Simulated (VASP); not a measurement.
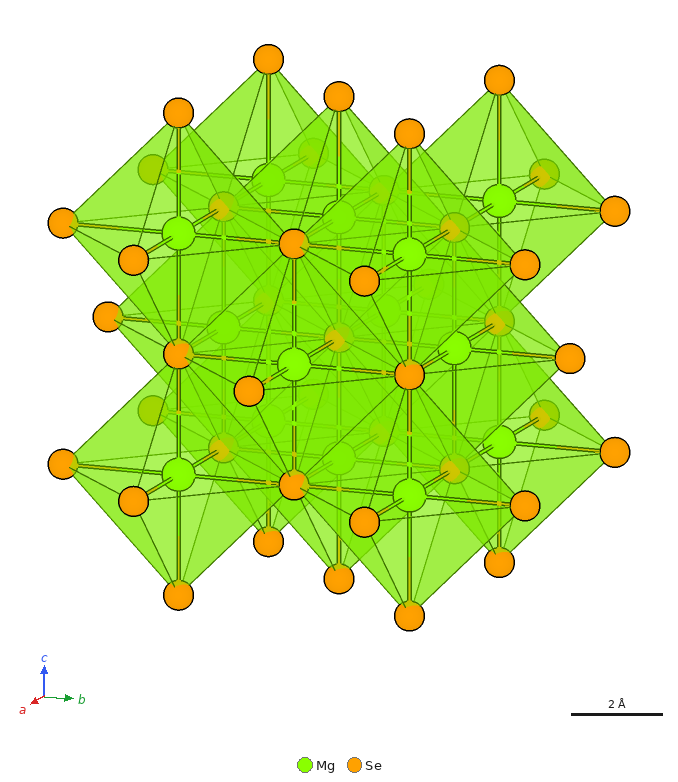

Figure 1. The structure as given in the input (polyhedral view of the cell 4 times as large as that of the calculation, set on its symmetry axes, seen slightly off an axis; polyhedra are completed across the faces of the cell).

MgSe: potential calculation

The run: potential calculation of MgSe (Fm-3m, 2 atoms in the cell). Method and program: Kohn-Sham DFT of a periodic cell, PBE, VASP PAW PBE potentials, recommended, no spin polarisation (VASP 6.6.1).

The structure was built on a prototype by a generator; it need not be a known phase.

**INCAR**
```
SYSTEM = MgSe
PREC = Accurate ; ENCUT = 520
EDIFF = 1E-7 ; ISMEAR = 0
SIGMA = 0.02 ; LREAL = .False.
LASPH = .True. ; NELM = 60
ALGO = Normal ; ISIF = 2
LWAVE = .False. ; LCHARG = .True.
GGA = PE ; LVHAR = .True.
```

**KPOINTS**
```
Automatic mesh
0
Gamma
  8 8 8
  0 0 0
```

**POSCAR**
```
MgSe
1.0
    0.0000000000      2.7250000000      2.7250000000
    2.7250000000      0.0000000000      2.7250000000
    2.7250000000      2.7250000000      0.0000000000
Mg Se
1 1
Direct
    0.0000000000      0.0000000000      0.0000000000
    0.5000000000      0.5000000000      0.5000000000
```

Machine: 1 thread of Intel Xeon (Granite Rapids), 64 GiB of memory available, shared host.

Command:
```bash
cat potpaw_PBE.64/Mg/POTCAR potpaw_PBE.64/Se/POTCAR > POTCAR
mpirun -np 1 vasp_std > vasp.out
```

**OSZICAR**
```
N       E                     dE             d eps       ncg     rms          rms(c)
DAV:   1     0.260407301137E+02    0.26041E+02   -0.35991E+03   464   0.808E+02
DAV:   2    -0.671391534478E+01   -0.32755E+02   -0.31998E+02   600   0.101E+02
DAV:   3    -0.777905936477E+01   -0.10651E+01   -0.10651E+01   552   0.259E+01
DAV:   4    -0.778251024793E+01   -0.34509E-02   -0.34509E-02   744   0.179E+00
DAV:   5    -0.778251265901E+01   -0.24111E-05   -0.24111E-05   552   0.380E-02    0.298E+00
DAV:   6    -0.752628727229E+01    0.25623E+00   -0.53638E-01   512   0.345E+00    0.191E+00
DAV:   7    -0.748354380477E+01    0.42743E-01   -0.22922E-01   584   0.241E+00    0.941E-01
DAV:   8    -0.748317770937E+01    0.36610E-03   -0.89717E-03   536   0.697E-01    0.202E-01
DAV:   9    -0.748314880840E+01    0.28901E-04   -0.11343E-04   656   0.826E-02    0.120E-01
DAV:  10    -0.748316952683E+01   -0.20718E-04   -0.15086E-04   600   0.705E-02    0.270E-02
DAV:  11    -0.748316435672E+01    0.51701E-05   -0.21567E-05   528   0.230E-02    0.100E-02
DAV:  12    -0.748316444889E+01   -0.92175E-07   -0.20832E-06   616   0.848E-03    0.190E-03
DAV:  13    -0.748316439679E+01    0.52102E-07   -0.20499E-08   336   0.122E-03
   1 F= -.74831644E+01 E0= -.74831644E+01  d E =-.170292E-13
```

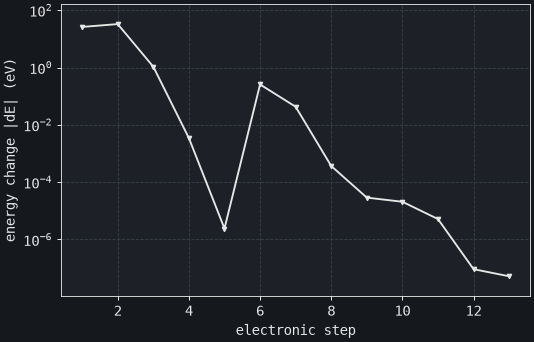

Figure 2. Convergence of the self-consistent field: energy change |dE| against the electronic step. It takes 13 electronic steps. The density is held fixed in the first few steps, and dE rises again when its update begins.

**Parts of OUTCAR**
```
SYSTEM = MgSe
   PREC = Accurate
   ENCUT = 520
   EDIFF = 1E-7
   ISMEAR = 0
   LREAL = .False.
   LASPH = .True.
   NELM = 60
   ISIF = 2
   GGA = PE

 ion  position               nearest neighbor table
   1  0.000  0.000  0.000-   2 2.73   2 2.73   2 2.73   2 2.73   2 2.73   2 2.73
   2  0.500  0.500  0.500-   1 2.73   1 2.73   1 2.73   1 2.73   1 2.73   1 2.73

  LATTYP: Found a face centered cubic cell.
 ALAT       =     5.4500000000

  Lattice vectors:

 A1 = (   0.0000000000,   2.7250000000,   2.7250000000)
 A2 = (   2.7250000000,   0.0000000000,   2.7250000000)
 A3 = (   2.7250000000,   2.7250000000,   0.0000000000)

Analysis of symmetry for initial positions (statically):
=====================================================================
 Subroutine PRICEL returns:
 Original cell was already a primitive cell.

 Routine SETGRP: Setting up the symmetry group for a
 face centered cubic supercell.

 Subroutine GETGRP returns: Found 48 space group operations
 (whereof 48 operations were pure point group operations)
 out of a pool of 48 trial point group operations.

The static configuration has the point symmetry O_h .

Analysis of symmetry for dynamics (positions and initial velocities):
=====================================================================
 Subroutine PRICEL returns:
 Original cell was already a primitive cell.

 Routine SETGRP: Setting up the symmetry group for a
 face centered cubic supercell.

 Subroutine GETGRP returns: Found 48 space group operations
 (whereof 48 operations were pure point group operations)
 out of a pool of 48 trial point group operations.

The dynamic configuration has the point symmetry O_h .

 Subroutine INISYM returns: Found 48 space group operations
 (whereof 48 operations are pure point group operations),
 and found     1 'primitive' translations

----------------------------------------------------------------------------------------

                                     Primitive cell

  volume of cell :      40.4697

  direct lattice vectors                    reciprocal lattice vectors
     0.000000000  2.725000000  2.725000000    -0.183486239  0.183486239  0.183486239
     2.725000000  0.000000000  2.725000000     0.183486239 -0.183486239  0.183486239
     2.725000000  2.725000000  0.000000000     0.183486239  0.183486239 -0.183486239

  length of vectors
     3.853731957  3.853731957  3.853731957     0.317807488  0.317807488  0.317807488

  position of ions in fractional coordinates (direct lattice)
     0.000000000  0.000000000  0.000000000
     0.500000000  0.500000000  0.500000000

  ion indices of the primitive-cell ions
   primitive index   ion index
                 1           1
                 2           2

----------------------------------------------------------------------------------------

 KPOINTS: Automatic mesh

Automatic generation of k-mesh.
 Grid dimensions read from file:
 generate k-points for:    8    8    8

 Generating k-lattice:

  Cartesian coordinates                     Fractional coordinates (reciprocal lattice)
    -0.022935780  0.022935780  0.022935780     0.125000000  0.000000000  0.000000000
     0.022935780 -0.022935780  0.022935780     0.000000000  0.125000000  0.000000000
     0.022935780  0.022935780 -0.022935780     0.000000000  0.000000000  0.125000000

  Length of vectors
     0.039725936  0.039725936  0.039725936

  Shift w.r.t. Gamma in fractional coordinates (k-lattice)
     0.000000000  0.000000000  0.000000000

 Subroutine IBZKPT returns following result:
 ===========================================

 Found     29 irreducible k-points:

 Following reciprocal coordinates:
            Coordinates               Weight
  0.000000  0.000000  0.000000      1.000000
  0.125000  0.000000  0.000000      8.000000
  0.250000  0.000000  0.000000      8.000000
  0.375000  0.000000  0.000000      8.000000
  0.500000  0.000000  0.000000      4.000000
  0.125000  0.125000  0.000000      6.000000
  0.250000  0.125000  0.000000     24.000000
  0.375000  0.125000  0.000000     24.000000
  0.500000  0.125000  0.000000     24.000000
 -0.375000  0.125000  0.000000     24.000000
 -0.250000  0.125000  0.000000     24.000000
 -0.125000  0.125000  0.000000     12.000000
  0.250000  0.250000  0.000000      6.000000
  0.375000  0.250000  0.000000     24.000000
  0.500000  0.250000  0.000000     24.000000
 -0.375000  0.250000  0.000000     24.000000
 -0.250000  0.250000  0.000000     12.000000
  0.375000  0.375000  0.000000      6.000000
  0.500000  0.375000  0.000000     24.000000
 -0.375000  0.375000  0.000000     12.000000
  0.500000  0.500000  0.000000      3.000000
  0.375000  0.250000  0.125000     24.000000
  0.500000  0.250000  0.125000     48.000000
 -0.375000  0.250000  0.125000     24.000000
 [... further k-points ...]
   k-points           NKPTS =     29   k-points in BZ     NKDIM =     29   number of bands    NBANDS=      8
   number of dos      NEDOS =    301   number of ions     NIONS =      2
   total plane-waves  NPLWV =  27000
   dimension x,y,z NGX =    30 NGY =   30 NGZ =   30
   dimension x,y,z NGXF=    60 NGYF=   60 NGZF=   60
   ions per type =               1   1
   NGX,Y,Z   is equivalent  to a cutoff of  12.94, 12.94, 12.94 a.u.
   NGXF,Y,Z  is equivalent  to a cutoff of  25.88, 25.88, 25.88 a.u.
 SYSTEM =  MgSe
   PREC   = accura    normal or accurate (medium, high low for compatibility)
   ISTART =      0    job   : 0-new  1-cont  2-samecut
   ICHARG =      2    charge: 1-file 2-atom 10-const
   ISPIN  =      1    spin polarized calculation?
   LNONCOLLINEAR =      F non collinear calculations
   LSORBIT =      F    spin-orbit coupling
   LASPH  =      T    aspherical Exc in radial PAW
   ENCUT  =  520.0 eV  38.22 Ry    6.18 a.u.   7.17  7.17  7.17*2*pi/ulx,y,z
   NELM   =     60;   NELMIN=  2; NELMDL= -5     # of ELM steps
   EDIFF  = 0.1E-06   stopping-criterion for ELM
   LREAL  =      F    real-space projection
   EDIFFG = 0.1E-05   stopping-criterion for IOM
   NSW    =      0    number of steps for IOM
   IBRION =     -1    ionic relax: 0-MD 1-quasi-New 2-CG
   NFREE  =      0    steps in history (QN), initial steepest desc. (CG)
   ISIF   =      2    stress and relaxation
   ISYM   =      2    0-nonsym 1-usesym 2-fastsym
   POTIM  = 0.5000    time-step for ionic-motion
   TEBEG  =    0.0;   TEEND  =   0.0 temperature during run
   PSTRESS=    0.0 pullay stress
   NELECT =       8.0000    total number of electrons
   NUPDOWN=      -1.0000    fix difference up-down
   EMIN   =  10.00;   EMAX   =-10.00  energy-range for DOS
   EFERMI =   0.00;   METHOD = LEGACY
   ISMEAR =     0;   SIGMA  =   0.02  broadening in eV -4-tet -1-fermi 0-gaus
   EFERMI_NEDOS =   21; number of points for ismear=-14 and -15
   IALGO  =     38    algorithm
   IMIX   =      4    mixing-type and parameters
     AMIX     =   0.40;   BMIX     =  1.00
     AMIX_MAG =   1.60;   BMIX_MAG =  1.00
  volume/ion in A,a.u.               =      20.23       136.55
  Fermi-wavevector in a.u.,A,eV,Ry     =   0.953663  1.802162 12.374136  0.909473
  Thomas-Fermi vector in A             =   2.082339
   LORBIT       =      0    0 simple, 1 ext, 2 COOP (PROOUT), +10 PAW based schemes
   GGA     = PE    functional components
   LHFCALC =     F    Hartree Fock is set to
   AEXX    =    0.0000 exact exchange contribution
   IVDW    =     0    specifies the selected vdW correction
   LEPSILON=     F    determine dielectric tensor
   LRPA    =     F    only Hartree local field effects (RPA)
 non-spin polarized calculation
 Gauss-broadening in eV      SIGMA  =   0.02
  energy-cutoff  :      520.00
  volume of cell :       40.47
 maximum number of plane-waves:      1106
 NGX is ok and might be reduce to    30
   NGX = 15   NGY = 15   NGZ = 15

 number of electron       8.0000001 magnetization

 Free energy of the ion-electron system (eV)
  ---------------------------------------------------
  ext. energy  EPLUGINS =         0.00000000
  ---------------------------------------------------
  free energy    TOTEN  =        -7.48316440 eV

  energy without entropy =       -7.48316440  energy(sigma->0) =       -7.48316440

 E-fermi :   3.3271     XC(G=0):  -9.4918     alpha+bet : -9.5307

 val. band max:        3.2330745069   @ k =   0.0000   0.0000   0.0000
 cond. band min:       5.0360801892   @ k =   0.5000   0.5000   0.0000
 fundamental gap:      1.8030056823
 Fermi energy:         3.3270526572

 k-point     1 :       0.0000    0.0000    0.0000
  band No.  band energies     occupation
      1      -9.7142      2.00000
      2       3.2331      2.00000
      3       3.2331      2.00000
      4       3.2331      2.00000
      5       5.8341      0.00000
      6      10.6445      0.00000
      7      10.6445      0.00000
      8      10.6445      0.00000

 k-point     2 :       0.1250    0.0000    0.0000
  band No.  band energies     occupation
      1      -9.5812      2.00000
      2       2.0138      2.00000
      3       3.1319      2.00000
      4       3.1319      2.00000
      5       6.7991      0.00000
      6      10.3331      0.00000
      7      10.8701      0.00000
      8      10.8701      0.00000

 k-point     3 :       0.2500    0.0000    0.0000
  band No.  band energies     occupation
      1      -9.2245      2.00000
      2       0.2156      2.00000
      3       2.9130      2.00000
      4       2.9130      2.00000
      5       7.3590      0.00000
      6      10.3048      0.00000
      7      10.3048      0.00000
      8      11.0069      0.00000

 k-point     4 :       0.3750    0.0000    0.0000
  band No.  band energies     occupation
      1      -8.7980      2.00000
      2      -1.1794      2.00000
      3       2.7220      2.00000
      4       2.7220      2.00000
      5       7.1734      0.00000
      6       9.5875      0.00000
      7       9.5875      0.00000
      8      11.9408      0.00000

 k-point     5 :       0.5000    0.0000    0.0000
  band No.  band energies     occupation
      1      -8.5912      2.00000
      2      -1.7216      2.00000
      3       2.6494      2.00000
      4       2.6494      2.00000
      5       7.0607      0.00000
      6       9.3322      0.00000
      7       9.3322      0.00000
      8      11.8655      0.00000

 [... the levels of 18 k-points are left out ...]

 k-point    24 :      -0.3750    0.2500    0.1250
  band No.  band energies     occupation
      1      -8.4214      2.00000
      2      -1.2026      2.00000
      3       1.0027      2.00000
      4       2.0158      2.00000
      5       7.9762      0.00000
      6       8.6567      0.00000
      7      10.9958      0.00000
      8      12.3121      0.00000

 [... further k-points ...]

------------------------ aborting loop because EDIFF is reached ----------------------------------------

  FORCE on cell =-STRESS in cart. coord.  units (eV):
  Direction    XX          YY          ZZ          XY          YZ          ZX
  --------------------------------------------------------------------------------------
  -------------------------------------------------------------------------------------
  Total        0.4918158      0.4918158      0.4918158      0.0000000     -0.0000000      0.0000000
  in kB       19.4707876     19.4707876     19.4707876      0.0000000     -0.0000000      0.0000000
  external PRESSURE =      19.4707876 kB  Pullay stress =       0.0000000 kB

 VOLUME and BASIS-vectors are now :
 -----------------------------------------------------------------------------
  energy-cutoff  :      520.00
  volume of cell :       40.47
      direct lattice vectors                 reciprocal lattice vectors
     0.000000000  2.725000000  2.725000000    -0.183486239  0.183486239  0.183486239
     2.725000000  0.000000000  2.725000000     0.183486239 -0.183486239  0.183486239
     2.725000000  2.725000000  0.000000000     0.183486239  0.183486239 -0.183486239

 POSITION                                       TOTAL-FORCE (eV/Angst)
 -----------------------------------------------------------------------------------
      0.00000      0.00000      0.00000        -0.000000      0.000000      0.000000
      2.72500      2.72500      2.72500         0.000000     -0.000000     -0.000000
 -----------------------------------------------------------------------------------
    total drift:                               -0.000000     -0.000000      0.000000

  FREE ENERGIE OF THE ION-ELECTRON SYSTEM (eV)
  ---------------------------------------------------
  free  energy   TOTEN  =        -7.4831643968 eV

  energy  without entropy=       -7.4831643968  energy(sigma->0) =       -7.48316440
```

**CONTCAR**
```
MgSe
   1.00000000000000
     0.0000000000000000    2.7250000000000001    2.7250000000000001
     2.7250000000000001    0.0000000000000000    2.7250000000000001
     2.7250000000000001    2.7250000000000001    0.0000000000000000
  Mg              Se
     1     1
Direct
     0.0000000000000000    0.0000000000000000    0.0000000000000000
     0.5000000000000000    0.5000000000000000    0.5000000000000000

  0.00000000E+00  0.00000000E+00  0.00000000E+00
  0.00000000E+00  0.00000000E+00  0.00000000E+00
```

**Summary**

| quantity | value |
| --- | --- |
| outcome | converged |
| space group (tolerance 0.01 Å) | Fm-3m (225) |
| electrons treated | 8 |
| free energy | −7.4832 eV |
| Fermi energy of the self-consistent step | 3.327 eV |
| gap on the k-point mesh | 1.80 eV |
| pressure | 1.95 GPa |
| largest force (length of the vector) | under 0.001 eV/Å |
| wall time | 6.7 s |
| peak memory | 0.16 GiB |
